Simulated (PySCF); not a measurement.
# C2H2Cl3F3Ge: what the fields show

```tsv
atom	x (Å)	y (Å)	z (Å)
F	-1.8000	-1.8123	0.6773
Ge	-1.3814	-0.1790	0.3487
F	-2.7621	0.4363	-0.4839
F	-1.5302	0.5613	1.9000
C	0.2832	-0.0088	-0.8363
Cl	0.5399	-1.5385	-1.6679
C	1.4559	0.3309	0.0440
Cl	1.1794	1.9631	0.6777
Cl	1.5003	-0.8204	1.3855
H	0.1090	0.7635	-1.5865
H	2.4114	0.3066	-0.4844
```

Geometry: GFN2-xTB.

The calculation used PySCF, CAM-B3LYP/def2-SVPD, SCF density, gas phase.

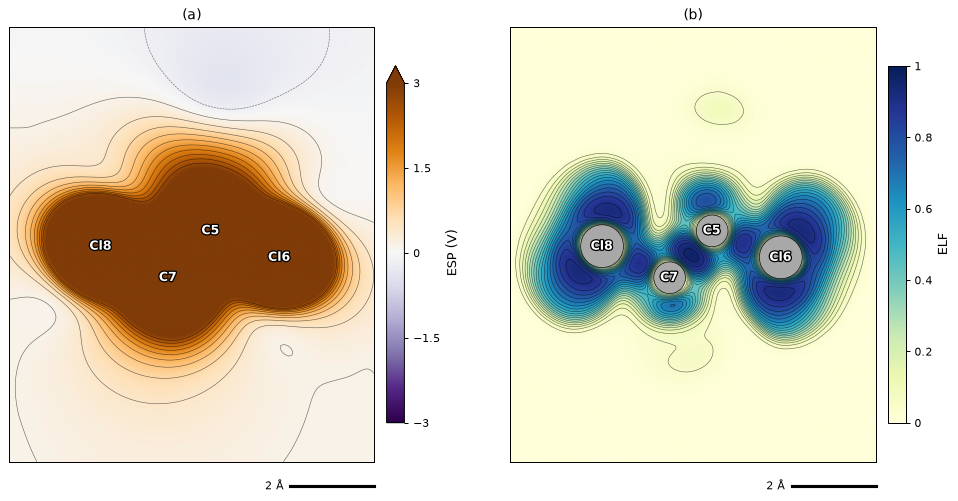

Figure 1. (a) electrostatic potential; (b) electron localisation function on the plane of atoms C5, C7 and Cl8. Grey discs cover the atomic cores in the ELF map.

Describe what can be read from this map.

Answer. The section cuts through C and Cl sites. C–C (1.51 Å): the ELF peaks at about 0.95 between the atoms: a covalent bond. C–Cl (1.76 Å): the ELF peaks at about 0.90 between the atoms, as expected for localised, covalent bonding. The ELF also peaks beside Cl6 and Cl8, away from the bonds: lone-pair regions. In this plane, outside the dense part of the molecule, the potential is most negative (−0.4 V) near F3, which lies off the plane.

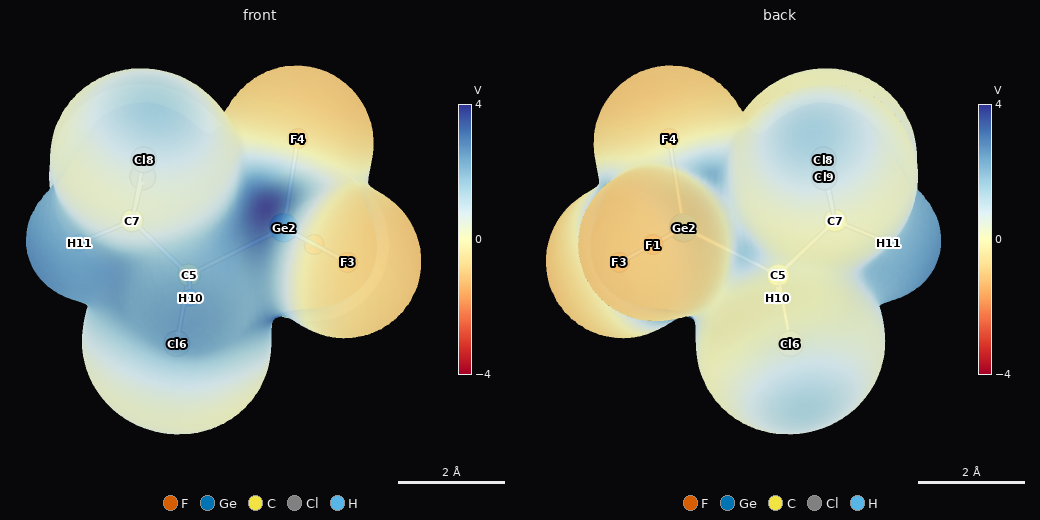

Figure 2. The molecular electrostatic potential painted on the density surface at 0.004 e/bohr³, seen from the front and from behind; red is negative and blue positive.

Describe the electrostatic potential map.

Answer. The most negative region (about −1.1 V) lies over F1, F3 and F4, the most positive (about +3.5 V) over Ge2. Cl6 shows a σ-hole: about +1.5 V at the tip opposite its bond, against about +0.2 V on its flanks. Cl8 shows a σ-hole: about +1.6 V at the tip opposite its bond, against about +0.3 V on its flanks. Cl9 shows a σ-hole: about +1.5 V at the tip opposite its bond, against about +0.2 V on its flanks.

How polar is the molecule by this calculation?

Answer. Its dipole moment is 4.62 D.

Time and hardware: the TDDFT CAM-B3LYP/def2-SVPD run behind this (11 atoms in its input) took 2.9 min of wall time on one thread of Arm Neoverse N1, with a peak memory of 1.1 GiB. The host was shared with other jobs, which can slow a run.
